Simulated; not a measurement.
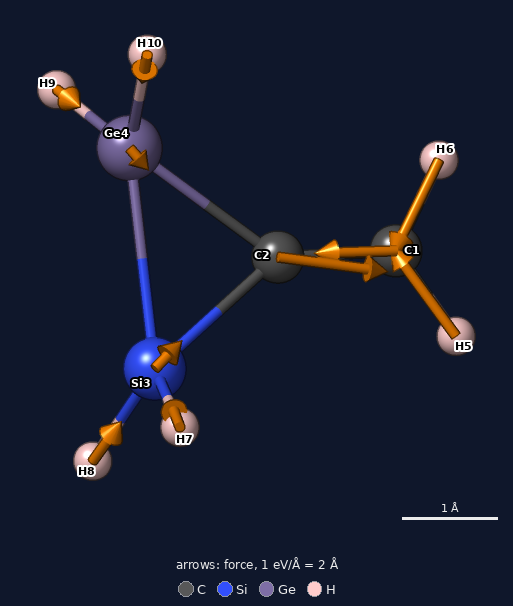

Starting geometry of C₂H₆GeSi with the computed forces as orange arrows. The picture is a ball-and-stick view, seen at a tilt.

The start comes from PBE-D4/def2-SVP.

All numbers below come from RKS PBE0-D4/def2-TZVP.

The input:
```yaml
crystal:
  periodic: [false, false, false]
  atoms:
    - {symbol: C, position_ang: [-1.383824, 0.739670, -0.962601]}
    - {symbol: C, position_ang: [-0.379479, 0.171254, -0.276113]}
    - {symbol: Si, position_ang: [0.571008, -1.436760, -0.025583]}
    - {symbol: Ge, position_ang: [0.997384, 0.586441, 1.096027]}
    - {symbol: H, position_ang: [-1.980893, 0.172391, -1.702286]}
    - {symbol: H, position_ang: [-1.665889, 1.800209, -0.825546]}
    - {symbol: H, position_ang: [1.453336, -1.913629, -1.146596]}
    - {symbol: H, position_ang: [-0.138667, -2.575873, 0.653615]}
    - {symbol: H, position_ang: [0.479273, 0.857715, 2.528905]}
    - {symbol: H, position_ang: [2.130749, 1.547481, 0.662978]}
basis:
  gaussian: {orbitals: def2-TZVP}
hamiltonian: {xc: pbe0, dispersion: d4}
relax: {f_tol: 0.005, max_steps: 150}
```

Launched with:
```bash
dft run in.yaml --threads 4 --pin off --events-out ev --progress --plain --max-ram 10444MiB
```

Is this structure relaxed? If not, where do the atoms go?

It isn't relaxed: the largest force vector, on C2, is 0.63 eV/Å. The final displacements follow the starting forces only in part (cosine between the two patterns 0.72). The largest move after the best rigid fit is that of H6, 0.036 Å. Largest moves by element: H 0.036 Å, C 0.022 Å, Si 0.018 Å, Ge 0.015 Å. Some distances before and after: Si3–Ge4 2.352 → 2.327 Å, C2–Si3 1.885 → 1.861 Å, Si3–H7 1.504 → 1.485 Å, C1–C2 1.343 → 1.324 Å. The energy falls by 0.95 kcal/mol in 4 accepted moves (5 points after the start). The largest force component goes from 0.57 to 0.0028 eV/Å. The line search rejected the trial step at point 4 of the run, counted from 0. Cost: 21 s on 4 threads of Arm Neoverse V1, with other jobs on the host.
